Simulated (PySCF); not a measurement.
# C$_{5}$H$_{9}$NSi (SMILES C=C/N=C/C(=C)[SiH3]): what the fields show

```xyz
16

C     2.9886    1.1016    0.3455
C     2.2165    0.0185    0.3627
N     0.8538    0.1293    0.2660
C     0.1020   -0.8987    0.2808
C    -1.3142   -0.6723    0.1696
C    -2.1878   -1.6798    0.1728
Si   -1.7186    1.1718    0.0236
H     4.0594    1.0369    0.4186
H     2.5482    2.0790    0.2567
H     2.6458   -0.9835    0.4527
H     0.4898   -1.9250    0.3715
H    -1.8803   -2.7130    0.2595
H    -3.2470   -1.5055    0.0885
H    -3.1828    1.2725   -0.0857
H    -1.1059    1.7110   -1.1867
H    -1.2751    1.8662    1.2288
```

Geometry: GFN2-xTB.

These are results of PBE0/pcSseg-1, SCF density, gas phase, non-relativistic (PySCF 2.14.0), not measurements.

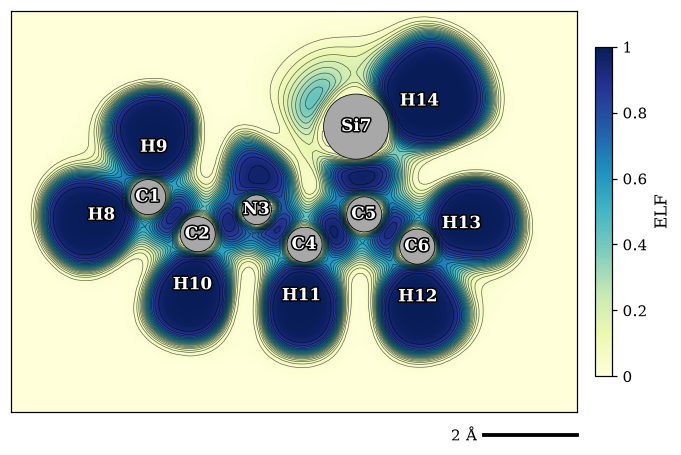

Figure 1. Electron localisation function on the plane of atoms C2, N3 and C4. Grey discs cover the atomic cores.

What does the map show?

Answer. Atoms in the plane: C, N, Si and H.
C–N (1.27 Å): the ELF peaks at about 0.90 between the atoms: a covalent bond.
C–C (1.33 Å): the ELF peaks at about 0.95 between the atoms: a multiple bond.
C–Si (1.89 Å): the ELF peaks at about 1 between the atoms; a shared electron pair.
C–H (1.08 Å): the ELF climbs to about 1 towards the hydrogen, as it does in any bond to H (a covalent bond by its length).
C–N (1.37 Å): the ELF peaks at about 0.95 between the atoms (a covalent bond).
The ELF also peaks beside N3, away from the bonds: lone-pair regions.

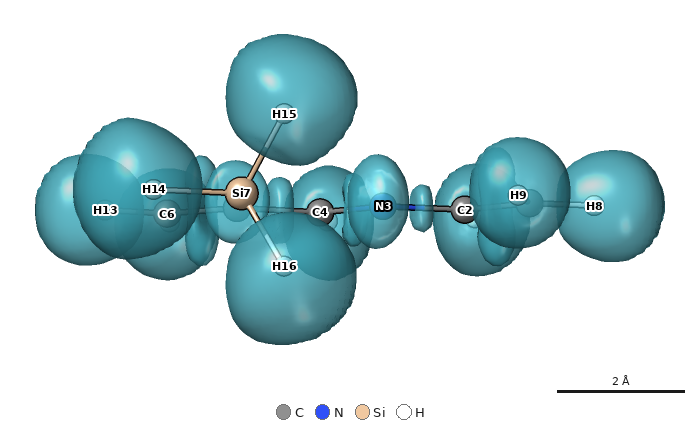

Figure 2. Isosurface of the ELF at 0.85 (cyan), seen from one side. Only the valence region is drawn (cores and ρ < 0.01 e/Å³ removed).

Identify the bonds, lone pairs and shells in this picture.

Answer. The ELF exceeds this value in three regions between bonded C–C atoms (shared pairs), two regions between bonded C–N atoms (shared pairs), one region between bonded C–Si atoms (shared pairs), nine regions around hydrogen nuclei and one lobe on N, pointing away from the bonds (lone pairs).

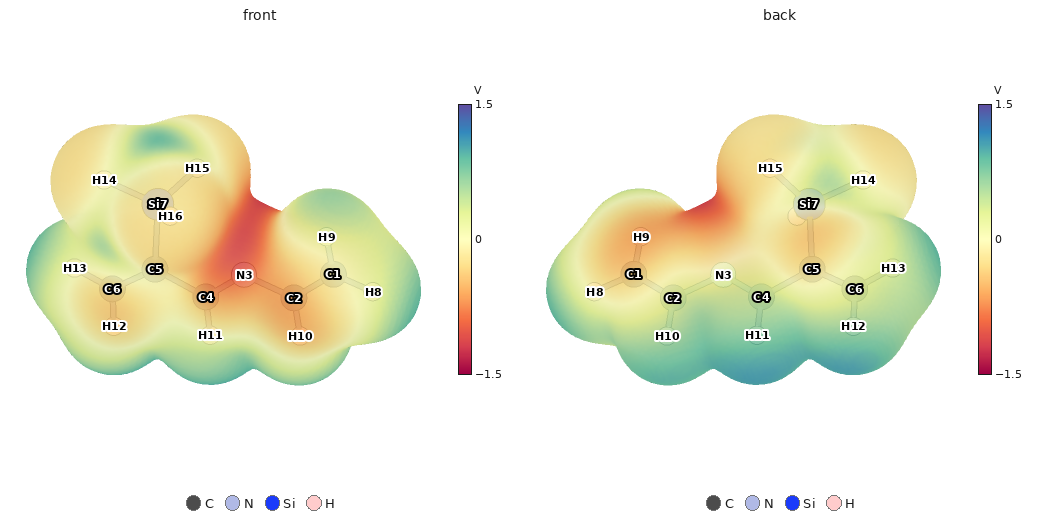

Figure 3. The electrostatic potential painted on the density surface at 0.002 e/bohr³, seen from the front and from behind; the colour scale runs from red (negative) to blue (positive).

Where is the surface potential most negative and most positive?

Answer. The most negative region (about −1.1 V, or −25 kcal/mol for a unit charge) lies over N3, the most positive (about +1.1 V, or +25 kcal/mol for a unit charge) over H11 and H12. N3 is a likely acceptor of a hydrogen bond.

How polar is the molecule by this calculation?

Answer. Its dipole moment is 1.94 D.

Run time: the PBE0/pcSseg-1 NMR shielding run behind this (16 atoms in its input) took 76 s of wall time on one thread of Intel Xeon at 2.5 GHz, with a peak memory of 0.77 GiB. The host was shared with other jobs.
